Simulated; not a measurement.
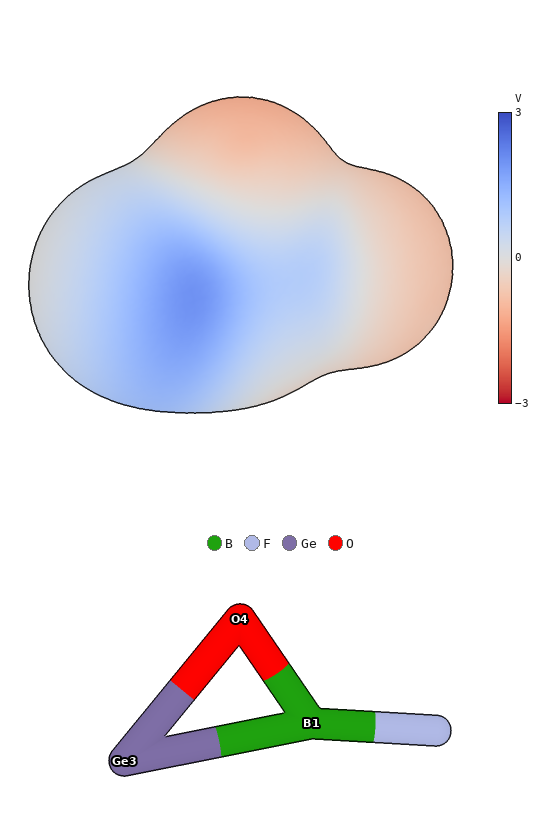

*BFGeO (SMILES F[B]1[O][Ge]1). The molecular electrostatic potential painted on the density surface at 0.001 e/bohr³, seen across its widest extent; the colour scale runs from red (negative) to blue (positive). The bare structure is drawn below in the same view.*

Geometry: r2SCAN-D4/def2-SVP.

All numbers below come from an electronic-structure code, isolated molecule in a Gaussian basis; Kohn-Sham density functional theory, functional PBE0.

Which sites attract a positive test charge, and which a negative one?

Answer. A positive charge is drawn to the negative regions and a negative charge to the positive ones. The most negative region (about −1.1 V, or −25 kcal/mol for a unit charge) lies over O4, the most positive (about +2.0 V, or +46 kcal/mol for a unit charge) over Ge3. O4 is a likely acceptor of a hydrogen bond.

How polar is the molecule by this calculation?

Answer. Its dipole moment is 2.51 D.

Cost: the run behind this (4 atoms in its input) took 14 s (wall time) on one thread of AMD EPYC (Zen 3). Launch command: `dft run input.yaml --threads 1 --pin off --max-ram 2610MiB --events-out events.jsonl --progress --plain --runs-dir runs`. The host was shared, and the program was a development build.
